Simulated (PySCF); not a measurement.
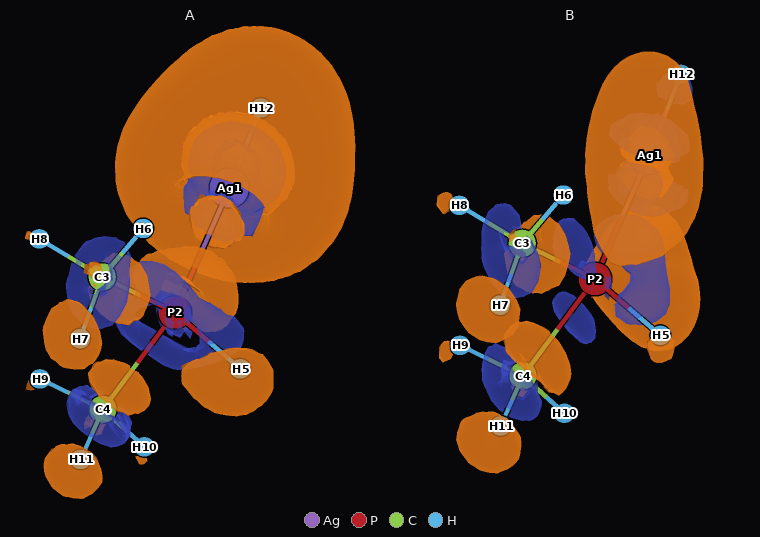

Figure. Ag(PMe2H)H (C$_{2}$H$_{8}$AgP). The two Fukui functions at ±0.015 e/Å³ (orange positive, blue negative).

Method: r2SCAN/def2-TZVP; geometry: GFN2-xTB; program: PySCF. Core potentials replace the inner electrons of Ag; spin–orbit coupling isn't included. No frequency check shows the geometry to be a minimum. GFN2-xTB bond lengths at metals and heavier atoms can be off by up to 0.1 Å and shapes distorted, which carries into these values.

Which panel is f⁻ (electron removed) and which f⁺ (electron added)?

A is f⁻, B is f⁺. f⁻ (Hirshfeld-condensed) is largest on Ag1 (0.51); the vertical ionisation energy is 8.10 eV (the stability of the cation's solution wasn't checked). f⁺ (Hirshfeld-condensed) is largest on Ag1 (0.42); the vertical electron affinity is −0.85 eV (the stability of the anion's solution wasn't checked; negative, but this basis has no diffuse functions, so it doesn't show that the anion is unbound).

What chemical potential and hardness follow from the two energies?

μ = −(I + A)/2 = −3.62 eV and η = I − A = 8.95 eV.

Timing: the PySCF run behind this (12 atoms in its input) took 14 min of wall time on one thread of Intel Xeon at 2.7 GHz. The host was shared with other jobs.
